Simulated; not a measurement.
Single-point calculation, with input and output: AlRu

System: AlRu (Pm-3m, 4 atoms in the cell).
Method: DFT, PBE, PAW with the program's default frozen-core files, scalar-relativistic, no spin polarisation.

It belongs to a series of runs on one base structure; here: bulk in the slab's orientation, PAW files. Figures and captions count atoms from 1; the log counts them from 0 in places.

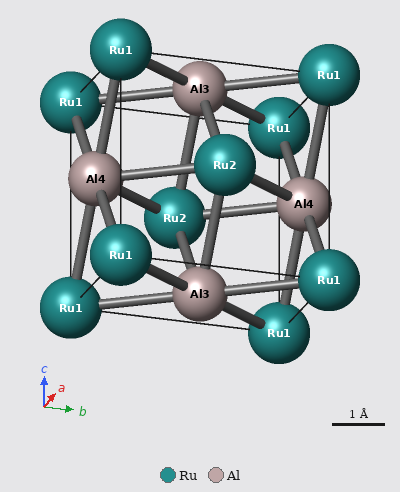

*The structure (ball-and-stick view of the cell of the calculation, seen at an oblique angle; atoms are numbered from 1 in the order of the input).*

Input file
```yaml
crystal:
  lattice:
    - [0.0, 0.0, 3.0043569641]
    - [3.0043569641, -3.0043569641, 0.0]
    - [3.0043569641, 3.0043569641, 0.0]
  atoms:
    - { symbol: Ru, position: [0.0, 0.0, 0.0] }
    - { symbol: Ru, position: [0.0, 0.5, 0.5] }
    - { symbol: Al, position: [0.5, 0.5, 0.0] }
    - { symbol: Al, position: [0.5, 0.0, 0.5] }
kpoints:
  mp_grid: { grid: [12, 9, 9] }
scf:
  occupations: { method: fermi_dirac, width: 0.1 }
hamiltonian:
  xc: pbe
  pseudopotentials: { kind: paw }
output:
  forces: true
  stress: true
  eigenvalues: true
```

Hardware: 1 thread of Intel Xeon (Sapphire Rapids), 32 GiB of memory available, shared host.

Launch command:
```bash
dft run input.yaml --threads 1 --pin off --max-ram 3584MiB --backend cpu --events-out ev --progress --plain --runs-dir out
```

The program's output
```
Engine: dft, x86_64-unknown-linux-gnu
Pseudopotentials: kind: paw
Pseudopotential: Ru, paw, valence charge 16, recommended cutoff 420 eV (normal), Ru.paw
Pseudopotential: Al, paw, valence charge 3, recommended cutoff 420 eV (normal), Al.paw
Functional definition: PBE
  parameter kappa = 0.804
  parameter beta = 0.06672455060314922
  exchange = pbe_x(kappa = kappa, mu = beta*pi^2/3)
  correlation = pbe_c(beta = beta)
Crystal: 4 atoms, lattice volume = 54.236 Å³
Basis set: ecut = 420 eV, 1051 PW (Γ), exchange–correlation on 48×60×60 points (8 copies of the dense FFT grid, shifted against one another)
Bands: 23, of which v1, the nominal top of the filled ones, is band 19 counted from 1 (18 counted from 0)
Symmetry: 32 space group operations
Space group: Pm-3m (ITA 221), of the structure as read, at distance tolerance 3.8e-5 Å
k-points: 105 of 972
Non-local potential: Ru, projectors of the file, l = 0: 3, l = 1: 2, l = 2: 2, l = 3: 1
Non-local potential: Al, projectors of the file, l = 0: 2, l = 1: 2, l = 2: 1
PAW form: soft (Blöchl's): semilocal exchange-correlation on the pseudo side does not see the compensation charge
PAW one-centre angular grid: Ru, 590 points (default); XC on 64 Gauss nodes
PAW one-centre angular grid: Al, 110 points (default); XC on 64 Gauss nodes
Initial density: superposition of atomic densities (neutral atoms: chi_scale 0, normalization atom), corrected by the library's trained network
Initial wavefunctions: pseudopotential atomic-orbital guess
Functional: x = pbe(κ = 0.804, μ = 0.2195149727645171), c = pbe(β = 0.06672455060314922)
SCF iter   1: F=—  HF=-12834.993809 eV  |F-HF|=—  |Δ(HF+E_count)|=         —  Δρ=3.76e-3  dr2=7.74e-3  ethr=1.77e-3  ⟨swp⟩=5.5  Hψ=10172  notcnv=0
preconditioner: auto → Kerker (q_TF=auto, 2.571 Å⁻¹)  [metal: Δε(μ)=0.009 eV  Ē_g=5.895 eV  σ=0.100 eV  W_gap=0.02  n_scr=18 (ndim 8)  ℏωp=23.6 eV  f_vac=0.000  D(μ)=3.00/eV (n_scr^D=30)]
SCF iter   2: F=—  HF=-12834.993003 eV  |F-HF|=—  |Δ(HF+E_count)|=   8.06e-4  Δρ=1.75e-3  dr2=1.52e-3  ethr=2.04e-5  ⟨swp⟩=2.1  Hψ=4153  notcnv=0
SCF iter   3: F=—  HF=-12834.992757 eV  |F-HF|=—  |Δ(HF+E_count)|=   2.46e-4  Δρ=2.94e-4  dr2=2.42e-5  ethr=3.99e-6  ⟨swp⟩=2.0  Hψ=3418  notcnv=0
SCF iter   4: F=—  HF=-12834.992922 eV  |F-HF|=—  |Δ(HF+E_count)|=   1.65e-4  Δρ=3.88e-5  dr2=7.82e-7  ethr=6.38e-8  ⟨swp⟩=2.4  Hψ=4115  notcnv=0
SCF iter   5: F=—  HF=-12834.992922 eV  |F-HF|=—  |Δ(HF+E_count)|=   4.32e-9  Δρ=1.31e-5  dr2=1.03e-7  ethr=2.06e-9  ⟨swp⟩=1.6  Hψ=2983  notcnv=0
SCF iter   6: F=-12834.992922 eV  HF=-12834.992922 eV  |F-HF|=2.25e-9  |Δ(HF+E_count)|=   1.69e-8  Δρ=3.45e-6  dr2=5.33e-9  ethr=2.63e-10  ⟨swp⟩=4.2  Hψ=7887  notcnv=0
SCF 1 converged in 6 iterations: F = -12834.992922 eV  dr2 = 5.33e-9
  greatest PAW one-centre occupation: 0.998 electrons in one spin orbital (limit 2), on the Ru atom at site 1 (counted from 0), in its partial waves of l = 0
```

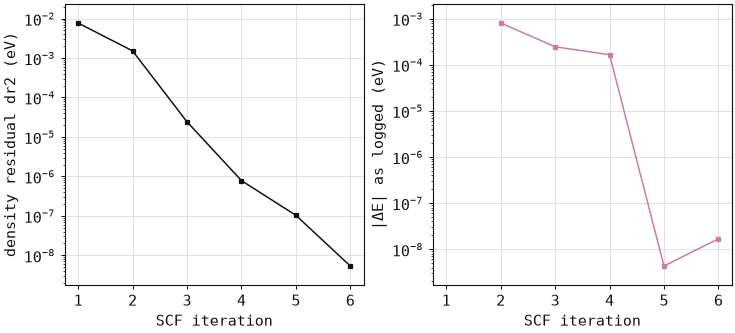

*Convergence of the self-consistent field: density residual dr2 and size of the energy change against the SCF iteration.*

The residual falls at every step.

```
SCF converged after 6 iterations
Free energy (F): -12834.992922 eV
Harris-Foulkes:  -12834.992922 eV  (|F-HF|=2.25e-9)
Internal energy: -12834.892278 eV  (E = F + TS)
E sigma→0 (E₀):  -12834.942600 eV
Entropy (-TS):   -0.100644 eV (-25.161 meV/atom)
Fermi energy:    15.871597 eV
--- Per-component energies (eV) ---
  E_band       = -248.144527
  E_kinetic    = 1085.201352
  E_local      = -3620.379988  (includes V_loc(G=0)·N_el)
  E_nonlocal   = 709.099015
  E_hartree    = 1286.178194
  E_xc         = -463.954550
  E_vxc        = -540.792276  (∫ρ·V_xc dr)
  E_paw        = -7858.329072  (= ΣΔE_a)
  E_vpaw       = -453.624850  (= ΣTr[D̂ρ^β])
  E_aug_tail   = -0.000339  (compensation charges beyond the density's cutoff)
  E_ewald      = -3972.706891
  E_smearing   = -0.100644  (= −TS)
  E_closure    = 0.000000  (closes the sum)
  Σ components = -12834.992922   (vs F -12834.992922, Δ=0.00e0)
--- Forces (eV/Å), atoms counted from 1 ---
  atom   1  Ru     0.00000000     0.00000000    -0.00000000
  atom   2  Ru     0.00000000    -0.00000000     0.00000000
  atom   3  Al    -0.00000000     0.00000000     0.00000000
  atom   4  Al    -0.00000000     0.00000000     0.00000000
  max |Σ_I F_I| component: 5.72e-29 eV/Å
--- Stress (GPa, compression-positive) ---
        0.019001      -0.000000       0.000000
       -0.000000       0.019001       0.000000
        0.000000       0.000000       0.054460
  P = ⅓ Tr σ = 0.0308 GPa (0.308 kbar)
--- Band table (eV; the first three rows and the last of 105) ---
  k-point 0: bands = ["-55.9259", "-55.8968", "-26.0529", "-26.0529", "-25.8787", "-25.8787", "-25.8765", "-25.8425", "6.2823", "9.9017", "12.3685", "12.3712", "12.8613", "14.5162", "14.5162", "14.7232", "14.7232", "16.0394", "16.0403", "16.0403", "17.3697", "21.0942", "21.8885"]
  k-point 1: bands = ["-55.9250", "-55.8977", "-26.0482", "-26.0477", "-25.8845", "-25.8840", "-25.8755", "-25.8435", "6.3993", "9.9304", "12.4109", "12.4119", "12.6384", "14.4003", "14.4838", "14.7358", "14.7594", "15.8882", "15.9509", "15.9965", "17.5070", "21.2429", "21.6548"]
  k-point 2: bands = ["-55.9225", "-55.9002", "-26.0345", "-26.0327", "-25.9011", "-25.8993", "-25.8726", "-25.8465", "6.7436", "9.9075", "12.2108", "12.5182", "12.5371", "14.1090", "14.3931", "14.7784", "14.8646", "15.4616", "15.7274", "15.8721", "17.8704", "21.0866", "21.3290"]
  k-point 104: bands = ["-55.8973", "-55.8964", "-26.0522", "-26.0514", "-26.0500", "-26.0472", "-25.8504", "-25.8452", "9.9202", "9.9350", "12.7395", "12.9459", "13.9845", "13.9853", "14.4616", "14.4959", "14.7094", "14.7609", "15.2901", "15.2911", "17.3746", "17.4390", "21.0923"]
```

Results in brief

| quantity | value |
| --- | --- |
| outcome | converged |
| space group (tolerance 0.01 Å) | Pm-3m (221) |
| electrons treated | 38 |
| free energy | −12834.9929 eV |
| Fermi energy | 15.872 eV |
| pressure | 0.03 GPa |
| largest force (length of the vector) | under 0.001 eV/Å |
| wall time | 3.9 s |
| peak memory | 0.43 GiB |
